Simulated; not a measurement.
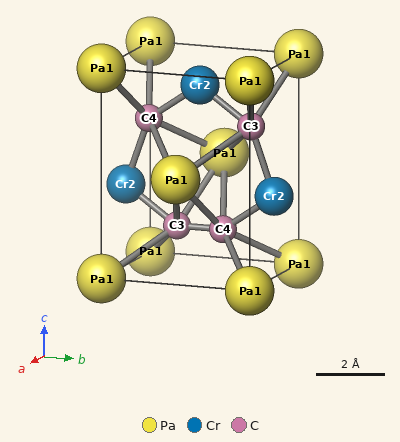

Fig. 1: The structure (ball-and-stick view of the cell 2 times as large as that of the calculation, set on its symmetry axes, seen slightly off an axis; atoms are numbered from 1 in the order of the input). Near neighbours in the crystal (not all of them lie inside the picture): Pa has 8 C at 2.85 to 2.92 Å; Cr has 4 C at 1.99 to 2.20 Å; C has 1 C at 1.47 Å, 2 Cr at 1.99 to 2.20 Å and 4 Pa at 2.85 to 2.92 Å.

# PaCrC2: single-point calculation

PaCrC2 (Amm2, 4 atoms in the cell), computed with DFT PBEsol, scalar-relativistic, plane waves, PAW, spin-polarised.

The structure was built on a prototype by a generator; it need not be a known phase. Figures and captions count atoms from 1; the log counts them from 0 in places.

Input:
```yaml
crystal:
  lattice:
    - [4.0373264077, 0.0, 0.0]
    - [0.0, 2.3713432011, 3.2100652031]
    - [0.0, -2.3713432011, 3.2100652031]
  atoms:
    - { symbol: Pa, position: [0.0, 0.0, 0.0], spin: 2.0 }
    - { symbol: Cr, position: [0.5, 0.3856, 0.3856], spin: 2.0 }
    - { symbol: C, position: [0.5, 0.5536, 0.8636] }
    - { symbol: C, position: [0.5, 0.8636, 0.5536] }
basis:
  ecutwfc: 420
  ecutrho_ratio: 4
kpoints:
  mp_grid: { grid: [6, 6, 6] }
hamiltonian:
  xc: pbesol
scf:
  occupations: { method: gaussian, width: 0.05 }
output:
  forces: true
  stress: true
  eigenvalues: true
  populations: true
magnetization:
  spin_polarized: true
```

Machine: 4 threads of AMD EPYC (Zen 3), 24 GiB of memory available, shared host.

Run as:
```bash
dft run input.yaml --threads 4 --pin off --max-ram 4096MiB --backend cpu --events-out ev --progress --plain --runs-dir out
```

Output:
```
Pa: projections on atomic orbitals take those of the free atom [Xe 4f14 5d10] 5f2 6s2 6p6 6d1 7s2, of charge +0.00 (hamiltonian.pseudopotentials.projection_atoms); the dataset's partial waves leave at most 6.5e-5 of an orbital's norm unspanned inside its sphere
band count auto-derived: 27 (N_el = 35.0; filled up to band 18; 24 by the electrons, moments and atoms)
Engine: dft, x86_64-unknown-linux-gnu
Pseudopotentials: kind: paw
Pseudopotential: Pa, paw, valence charge 13, recommended cutoff 420 eV (normal), Pa.paw
Pseudopotential: Cr, paw, valence charge 14, recommended cutoff 420 eV (normal), Cr.paw
Pseudopotential: C, paw, valence charge 4, recommended cutoff 420 eV (normal), C.paw
Functional definition: PBEsol
  exchange = pbesol_x
  correlation = pbesol_c
Crystal: 4 atoms, lattice volume = 61.466 Å³
Basis set: ecut = 420 eV, 1209 PW (Γ), exchange–correlation on 54×54×54 points (8 copies of the dense FFT grid, shifted against one another)
Bands: 27, of which v1, the nominal top of the filled ones, is band 18 counted from 1 (17 counted from 0)
Symmetry: 4 space group operations
Space group: Amm2 (ITA 38), of the structure as read, at distance tolerance 3.9e-5 Å
Magnetic group: BNS 38.187 (UNI 285), of the structure as read, at distance tolerance 3.9e-5 Å
k-points: 52 of 216 (time reversal used)
Non-local potential: Pa, projectors of the file, l = 0: 3, l = 1: 2, l = 2: 2, l = 3: 3
Non-local potential: Cr, projectors of the file, l = 0: 3, l = 1: 2, l = 2: 3, l = 3: 1
Non-local potential: C, projectors of the file, l = 0: 2, l = 1: 2, l = 2: 1
PAW form: soft (Blöchl's): semilocal exchange-correlation on the pseudo side does not see the compensation charge
PAW frozen core: Pa, regenerated for the run's functional, and the local potential with it (the file was generated under x = pbe(κ = 0.804, μ = 0.2195149727645171), c = pbe(β = 0.06672455060314922))
PAW frozen core: Cr, regenerated for the run's functional, and the local potential with it (the file was generated under x = pbe(κ = 0.804, μ = 0.2195149727645171), c = pbe(β = 0.06672455060314922))
PAW frozen core: C, regenerated for the run's functional, and the local potential with it (the file was generated under x = pbe(κ = 0.804, μ = 0.2195149727645171), c = pbe(β = 0.06672455060314922))
PAW one-centre angular grid: Pa, 590 points (default); XC on 64 Gauss nodes
PAW one-centre angular grid: Cr, 590 points (default); XC on 64 Gauss nodes
PAW one-centre angular grid: C, 110 points (default); XC on 64 Gauss nodes
Initial density: superposition of atomic densities (chi_scale 0.1, normalization cell, long waves kept (reshape's long-wave potential 0.00 eV rms))
Starting moments: Σ|m| = 4 μB on 2 of 4 sites
Initial wavefunctions: pseudopotential atomic-orbital guess
Functional: x = pbesol(κ = 0.804, μ = 0.12345679012345678), c = pbesol(β = 0.046)
SCF iter   1: F=—  HF=-17310.195412 eV  |F-HF|=—  |Δ(HF+E_count)|=         —  Δρ=1.13e-1 (↑1.13e-1 ↓5.51e-2)  dr2=1.49e1  dr2_m=1.35e0  M=1.397 μB ∫|m|=1.612 μB  β_m=0.30  ethr=3.10e-3  ⟨swp⟩=4.0  Hψ=9718  notcnv=0
Mixer restart at iter 1: flushing history
preconditioner: auto → Kerker (q_TF=auto, 2.484 Å⁻¹)  [metal: Δε(μ)=0.006 eV  Ē_g=9.359 eV  σ=0.050 eV  W_gap=0.06  n_scr=16 (ndim 8)  ℏωp=23.7 eV  f_vac=0.000  D(μ)=4.83/eV (n_scr^D=64)]
spin=Collinear: Kerker preconditioning applied to the charge; magnetization (m = ρ↑ − ρ↓) channel mixes plain (no charge-response kernel on spin).
SCF iter   2: F=—  HF=-17309.019534 eV  |F-HF|=—  |Δ(HF+E_count)|=    1.18e0  Δρ=4.27e-2 (↑4.27e-2 ↓2.80e-2)  dr2=1.32e0  dr2_m=4.71e-1  M=1.465 μB ∫|m|=1.665 μB  β_m=0.36  ethr=3.10e-3  ⟨swp⟩=2.8  Hψ=6751  notcnv=0  defer=139
SCF iter   3: F=—  HF=-17308.632584 eV  |F-HF|=—  |Δ(HF+E_count)|=   3.87e-1  Δρ=2.33e-2 (↑2.33e-2 ↓1.94e-2)  dr2=3.48e-1  dr2_m=1.79e-1  M=1.390 μB ∫|m|=1.587 μB  β_m=0.66  ethr=3.10e-3  ⟨swp⟩=2.0  Hψ=4412  notcnv=0  defer=141
SCF iter   4: F=—  HF=-17308.640219 eV  |F-HF|=—  |Δ(HF+E_count)|=   7.63e-3  Δρ=6.98e-3 (↑6.98e-3 ↓3.94e-3)  dr2=9.51e-2  dr2_m=5.59e-3  M=1.212 μB ∫|m|=1.555 μB  β_m=0.79  ethr=9.93e-4  ⟨swp⟩=2.2  Hψ=4843  notcnv=0  defer=138
SCF iter   5: F=—  HF=-17308.646858 eV  |F-HF|=—  |Δ(HF+E_count)|=   6.64e-3  Δρ=2.38e-3 (↑1.85e-3 ↓2.38e-3)  dr2=6.77e-3  dr2_m=1.62e-3  M=1.188 μB ∫|m|=1.609 μB  β_m=0.89  ethr=2.72e-4  ⟨swp⟩=2.1  Hψ=4453  notcnv=0  defer=139
SCF iter   6: F=—  HF=-17308.651897 eV  |F-HF|=—  |Δ(HF+E_count)|=   5.04e-3  Δρ=2.51e-3 (↑1.49e-3 ↓2.51e-3)  dr2=1.36e-2  dr2_m=1.87e-4  M=1.181 μB ∫|m|=1.640 μB  β_m=0.89  ethr=1.93e-5  ⟨swp⟩=2.0  Hψ=5381  notcnv=0  defer=139
SCF iter   7: F=—  HF=-17308.654607 eV  |F-HF|=—  |Δ(HF+E_count)|=   2.71e-3  Δρ=2.08e-3 (↑2.08e-3 ↓1.08e-3)  dr2=1.55e-3  dr2_m=1.17e-3  M=1.191 μB ∫|m|=1.679 μB  β_m=0.95  ethr=1.93e-5  ⟨swp⟩=2.3  Hψ=5169  notcnv=0  defer=139
SCF iter   8: F=—  HF=-17308.654469 eV  |F-HF|=—  |Δ(HF+E_count)|=   1.38e-4  Δρ=1.21e-3 (↑1.21e-3 ↓3.84e-4)  dr2=6.97e-4  dr2_m=3.03e-4  M=1.191 μB ∫|m|=1.710 μB  β_m=0.97  ethr=4.42e-6  ⟨swp⟩=2.0  Hψ=4850  notcnv=0  defer=139
SCF iter   9: F=—  HF=-17308.654698 eV  |F-HF|=—  |Δ(HF+E_count)|=   2.29e-4  Δρ=6.86e-4 (↑6.86e-4 ↓3.51e-4)  dr2=8.59e-5  dr2_m=1.50e-4  M=1.193 μB ∫|m|=1.714 μB  β_m=0.99  ethr=1.99e-6  ⟨swp⟩=2.0  Hψ=3589  notcnv=0  defer=139
SCF iter  10: F=—  HF=-17308.654692 eV  |F-HF|=—  |Δ(HF+E_count)|=   5.74e-6  Δρ=1.85e-4 (↑1.85e-4 ↓9.17e-5)  dr2=3.48e-5  dr2_m=2.21e-6  M=1.198 μB ∫|m|=1.735 μB  β_m=0.99  ethr=2.45e-7  ⟨swp⟩=2.0  Hψ=4410  notcnv=0  defer=139
SCF iter  11: F=—  HF=-17308.654613 eV  |F-HF|=—  |Δ(HF+E_count)|=   7.95e-5  Δρ=4.63e-5 (↑3.10e-5 ↓4.63e-5)  dr2=5.02e-6  dr2_m=5.81e-8  M=1.197 μB ∫|m|=1.732 μB  β_m=1.00  ethr=9.93e-8  ⟨swp⟩=2.4  Hψ=3975  notcnv=0  defer=139
SCF iter  12: F=—  HF=-17308.654621 eV  |F-HF|=—  |Δ(HF+E_count)|=   8.11e-6  Δρ=1.53e-5 (↑1.41e-5 ↓1.53e-5)  dr2=8.58e-7  dr2_m=1.91e-9  M=1.197 μB ∫|m|=1.734 μB  β_m=1.00  ethr=1.43e-8  ⟨swp⟩=2.0  Hψ=4399  notcnv=0  defer=139
SCF iter  13: F=—  HF=-17308.654622 eV  |F-HF|=—  |Δ(HF+E_count)|=   9.03e-7  Δρ=1.57e-5 (↑1.57e-5 ↓7.24e-6)  dr2=3.64e-7  dr2_m=1.12e-8  M=1.197 μB ∫|m|=1.735 μB  β_m=1.00  ethr=2.45e-9  ⟨swp⟩=2.0  Hψ=4410  notcnv=0  defer=139
SCF iter  14: F=—  HF=-17308.654622 eV  |F-HF|=—  |Δ(HF+E_count)|=   1.65e-9  Δρ=2.90e-6 (↑2.90e-6 ↓2.57e-6)  dr2=2.06e-8  dr2_m=5.68e-11  M=1.197 μB ∫|m|=1.735 μB  β_m=1.00  ethr=1.04e-9  ⟨swp⟩=2.2  Hψ=3812  notcnv=0  defer=139
SCF iter  15: F=-17308.654622 eV  HF=-17308.654622 eV  |F-HF|=6.15e-9  |Δ(HF+E_count)|=   5.58e-9  Δρ=1.33e-6 (↑1.28e-6 ↓1.33e-6)  dr2=6.79e-9  dr2_m=7.98e-12  M=1.197 μB ∫|m|=1.735 μB  ethr=5.88e-11  ⟨swp⟩=7.6  Hψ=10265  notcnv=0
SCF 1 converged in 15 iterations: F = -17308.654622 eV  dr2 = 6.79e-9
  greatest PAW one-centre occupation: 1.000 electrons in one spin orbital (limit 2), on the Cr atom at site 1 (counted from 0), in its partial waves of l = 0
```

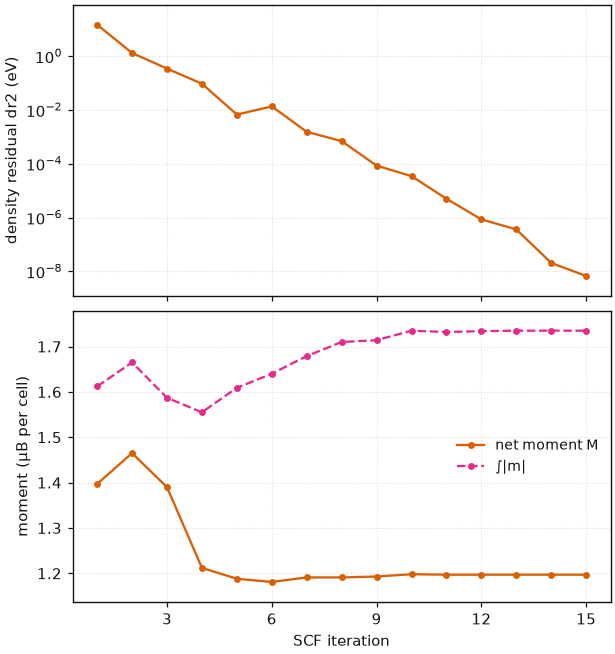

Fig. 2: Convergence of the self-consistent field: density residual dr2 and magnetic moment against the SCF iteration. The residual comes down, with one marked jump up, by a factor of about 2, at step 6. The net moment goes from 1.4 to 1.2 μB per cell.

```
SCF converged after 15 iterations
Magnetization: 1.1969 μB (18.0984 up, 16.9016 down)
Absolute magnetization: 1.7475 μB (∫|ρ↑−ρ↓|, with the PAW one-centre terms)
Spin contamination: 0.2035 ħ² per cell (⟨S²⟩ above its minimum at these occupations)
Per-site moments (μB) at R_I (Å): [(-0.09492463140364447, 1.1751101425874517), (1.0794149087245053, 0.82175127343428), (-0.017946038649610484, 0.6064710236813253), (-0.0179460386496105, 0.6064710236813253)]
Free energy (F): -17308.654622 eV
Harris-Foulkes:  -17308.654622 eV  (|F-HF|=6.15e-9)
Internal energy: -17308.650304 eV  (E = F + TS)
E sigma→0 (E₀):  -17308.652463 eV
Entropy (-TS):   -0.004318 eV (-1.079 meV/atom)
Fermi energy:    13.850729 eV
--- Per-component energies (eV) ---
  E_band       = -196.246106
  E_kinetic    = 752.332702
  E_local      = -2362.064044  (includes V_loc(G=0)·N_el)
  E_nonlocal   = 327.576708
  E_hartree    = 954.157372
  E_xc         = -461.503461
  E_vxc        = -466.418094  (∫ρ·V_xc dr)
  E_paw        = -13639.153003  (= ΣΔE_a)
  E_vpaw       = -355.985732  (= ΣTr[D̂ρ^β])
  E_aug_tail   = 0.000361  (compensation charges beyond the density's cutoff)
  E_ewald      = -2880.356901
  E_core_change = 0.359963  (= ΣΔE_core)
  E_smearing   = -0.004318  (= −TS)
  E_closure    = -0.000000  (closes the sum)
  Σ components = -17308.654622   (vs F -17308.654622, Δ=0.00e0)
--- Forces (eV/Å), atoms counted from 1 ---
  atom   1  Pa     0.00000000    -0.00000000    -0.21352628
  atom   2  Cr     0.00000000    -0.00000000     0.62757713
  atom   3  C      0.00000000     0.71420190    -0.20701380
  atom   4  C      0.00000000    -0.71420190    -0.20701380
  max |Σ_I F_I| component: 2.33e-5 eV/Å
--- Stress (GPa, compression-positive) ---
      -29.666360       0.000000       0.000000
        0.000000     -23.638886      -0.000000
        0.000000      -0.000000     -29.723310
  P = ⅓ Tr σ = -27.6762 GPa (-276.762 kbar)
--- Band table (eV; the first three rows and the last of 104) ---
  k-point 0 ↑: bands = ["-58.0455", "-29.6720", "-29.4624", "-29.4394", "-28.5086", "-4.8459", "-4.8121", "-4.7462", "-0.6503", "5.9854", "8.1582", "9.2876", "10.3747", "10.8734", "12.1494", "12.4541", "12.7458", "13.9598", "13.9972", "14.1795", "14.6688", "14.7013", "14.8097", "14.8882", "14.9984", "15.0916", "16.1215"]
  k-point 1 ↑: bands = ["-58.0455", "-29.6730", "-29.4642", "-29.4393", "-28.5032", "-4.9480", "-4.8311", "-4.7650", "-0.4798", "5.8083", "8.2699", "9.5667", "10.0904", "11.1454", "12.0260", "12.1436", "12.7738", "13.7400", "14.0138", "14.1653", "14.5487", "14.7599", "14.7676", "14.9519", "15.0500", "15.1125", "16.3381"]
  k-point 2 ↑: bands = ["-58.0454", "-29.6749", "-29.4676", "-29.4390", "-28.4923", "-5.2284", "-4.8011", "-4.7648", "-0.1554", "5.4883", "8.6641", "9.5877", "9.7761", "11.2860", "11.7713", "12.1468", "12.9187", "13.5121", "14.0823", "14.1995", "14.4492", "14.6695", "14.7277", "14.8655", "15.0550", "15.3332", "16.4584"]
  k-point 51 ↓: bands = ["-56.7248", "-28.5302", "-28.3020", "-28.2531", "-28.1338", "-5.2715", "-5.2596", "-5.0248", "-0.1533", "6.1362", "8.0179", "9.4064", "9.9332", "12.4097", "12.6015", "13.1030", "13.9535", "14.1678", "14.2885", "14.3032", "14.3058", "14.5681", "14.6639", "14.8022", "14.9397", "15.2847", "17.2698"]
--- Löwdin populations: 4 sites ---
  site symbol       q [e]    m [muB]
     0     Pa     12.7069    -0.1285
     1     Cr     13.4358     1.3937
     2      C      4.3743    -0.0382
     3      C      4.3743    -0.0382
  spilling = 0.003106 (of n_electrons = 35.000000)
```

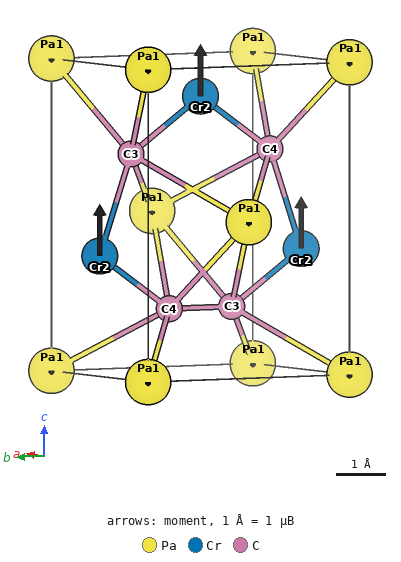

Fig. 3: Magnetic moments of the sites as black arrows (ball-and-stick view of the cell 2 times as large as that of the calculation, set on its symmetry axes, seen at an oblique angle; atoms are numbered from 1 in the order of the input); small moments hardly show. The run is collinear, so the axis drawn is arbitrary. Site moments: Cr2 (1.08 μB); Pa1 (−0.09 μB). They are counted near the atoms and needn't add up to the moment of the cell.

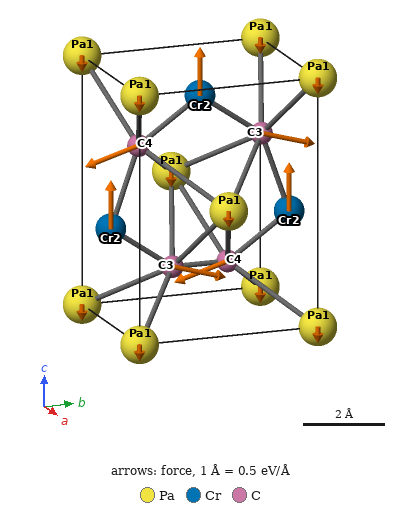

Fig. 4: Forces on the atoms as orange arrows (ball-and-stick view of the cell 2 times as large as that of the calculation, set on its symmetry axes, seen slightly off an axis; atoms are numbered from 1 in the order of the input). The largest act on C3, C4 (0.74 eV/Å); Cr2 (0.63 eV/Å). The geometry is not a stationary point of this energy.

Results in brief:

- outcome: converged
- space group (tolerance 0.01 Å): Amm2 (38)
- electrons treated: 35
- free energy: −17308.6546 eV
- Fermi energy: 13.851 eV
- gap on the k-point mesh: none (metallic)
- net moment of the cell: 1.20 μB
- integrated absolute moment: 1.75 μB
- pressure: −27.68 GPa
- largest force (length of the vector): 0.744 eV/Å
- wall time: 9.2 s (CPU time 30 s)
- peak memory: 0.58 GiB

Notes:

Spin–orbit coupling is left out, which matters for Pa. The cell is under a tension of 28 GPa at this level, so it is not at its equilibrium volume.
